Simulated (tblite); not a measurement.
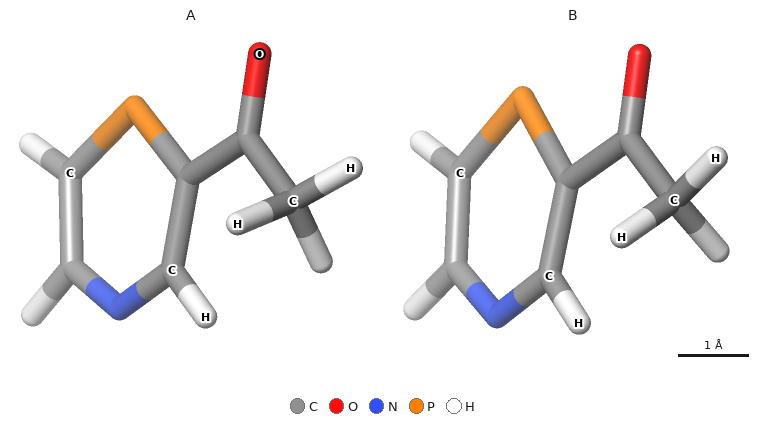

Two geometries of C6H6NOP, drawn at one scale. One is the start of a relaxation, the other its converged end. Style: stick. Shown from a free direction.

Level of theory: GFN2-xTB geometry optimisation, gas phase (tblite). 

Question: Which one is relaxed?

Answer: Structure B is the relaxed one. After 50 geometry steps the energy has fallen by 60.8 kJ/mol. An H atom moves most after the best rigid fit: 0.30 Å. Largest moves by element: H 0.30 Å, O 0.18 Å, C 0.18 Å, P 0.16 Å, N 0.13 Å. Some distances before and after: C–C 1.480 → 1.503 Å, C–O 1.235 → 1.213 Å, C–N 1.344 → 1.324 Å, C–H 1.105 → 1.088 Å. Bond angles that change, for instance: C–P–C 111.1° → 97.6°, C–C–P 122.2° → 111.3°, C–C–P 114.1° → 123.8°. Cost: 0.33 s on 1 thread of Arm Neoverse V1, on a shared host.
